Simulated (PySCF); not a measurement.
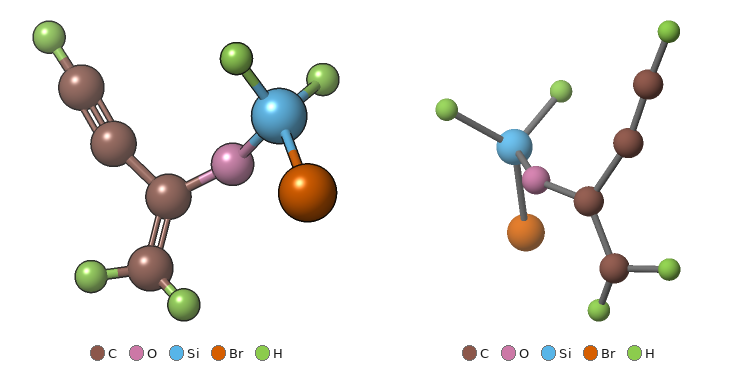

Both panels show the same species.

Geometry: a frame of a GFN2-xTB molecular-dynamics simulation, not a minimum.

Count the atoms of each element.

C4H5BrOSi, 12 atoms: 4 carbon, 5 hydrogen, 1 bromine, 1 oxygen and 1 silicon.

Describe its rings.

It has no ring.

Name some functional groups or characteristic bonds that it holds.

Among them: alkene, alkyne, Si–H bond, Si–O bond.

How many bonds of each kind are drawn?

3 C–C, 3 C–H, 2 Si–H, 1 C–O, 1 O–Si, 1 Br–Si.

Time and hardware: the PBE0/pcSseg-1 NMR shielding run behind this (12 atoms in its input) needed 57 s on one thread (processor not recorded).
